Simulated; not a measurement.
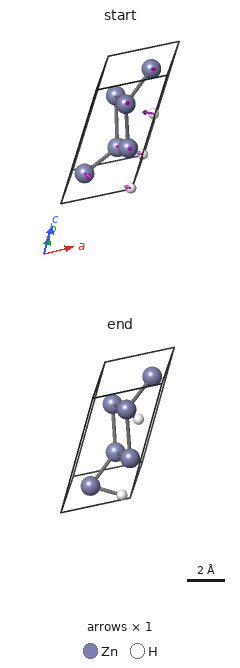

The structure of crystalline Zn3H (a generated structure, set up in P1) (coarse preliminary run) before (top) and after (bottom) a relaxation, at one scale. The purple arrows give the displacements (the part carried along by the change of the cell is left out), at their true length.

A ball-and-stick model of the cell of the calculation, reduced to other axes, seen from a free direction. Lengths and directions refer to the drawn axes.

Method: DFT PBE, scalar-relativistic, plane waves, PAW.

The input:
```yaml
crystal:
  lattice:
    - [0.0380943584, 3.038502739, 2.9532064901]
    - [2.9470923319, 3.0334971843, 0.0430999131]
    - [-2.9759046568, 6.0527067804, -2.9670021509]
  atoms:
    - { symbol: Zn, position: [0.801815551, 0.7824972633, 0.7707395587] }
    - { symbol: Zn, position: [0.2379829925, 0.2340205685, 0.2675358689] }
    - { symbol: Zn, position: [0.3288758239, 0.4040198981, 0.8765708617] }
    - { symbol: Zn, position: [0.9446751236, 0.7987264424, 0.3563608536] }
    - { symbol: Zn, position: [0.1152144553, 0.1546510301, 0.6369809648] }
    - { symbol: Zn, position: [0.6157238328, 0.6275936407, 0.1023728667] }
    - { symbol: H, position: [0.4673566372, 0.4865347672, 0.4967992145] }
    - { symbol: H, position: [-0.0116444163, 0.0119563897, -0.0073601888] }
basis:
  ecutwfc: 420
kpoints:
  mp_grid: { grid: [6, 6, 6] }
hamiltonian:
  xc: pbe
scf:
  occupations: { method: gaussian, width: 0.1 }
output:
  forces: true
  stress: true
  eigenvalues: true
relax:
  adjacent_minimum: "off"
  f_tol: 0.015
  max_steps: 120
  cell: { stress_tol: 0.15 }
```

Launched with:
```bash
dft run input.yaml --threads 1 --pin off --max-ram 2048MiB --backend cpu --events-out ev --progress --plain --runs-dir out
```

Question: Summarise the run.

Answer: The run was cut off at its time limit before the relaxation converged, so the last structure is only a point on the way. After 5 geometry steps the energy has fallen by 2.127 eV per cell of the calculation. The largest force component goes from 2.3 to 0.5 eV/Å. The pressure goes from 6.04 to 0.97 GPa. The largest move relative to the cell is that of H7, 0.79 Å roughly along [−1 1 0]. Largest moves by element: H 0.79 Å, Zn 0.56 Å. Cell: a 4.115 → 4.071 Å (−1.1 %), b 4.230 → 4.482 Å (+6.0 %), c 7.295 → 7.254 Å (−0.6 %), α 90.0° → 89.5°, β 73.7° → 76.0°, γ 61.0° → 59.2°. Volume +3.8 %. Near-neighbour distances that change, for instance: Zn3–H8 2.645 → 1.784 Å, Zn5–H7 2.378 → 1.752 Å, Zn4–H7 2.281 → 1.682 Å, Zn1–Zn3 2.165 → 2.617 Å. New near contacts form: Zn3–H8 (2.64 → 1.78 Å), Zn4–H7 (2.28 → 1.68 Å), Zn5–H7 (2.38 → 1.75 Å). Among the angles between lasting bonds that change: Zn1–Zn3–Zn1 123.4° → 100.9°, Zn1–Zn5–Zn2 108.2° → 93.4°, Zn1–Zn3–Zn6 113.0° → 126.3°. The space group stays P1 (No. 1). The run took 5.4 min on 1 thread of Intel(R) Xeon(R) Platinum 8375C CPU @ 2.90GHz (Ice Lake) (shared host), peak memory 0.67 GiB.
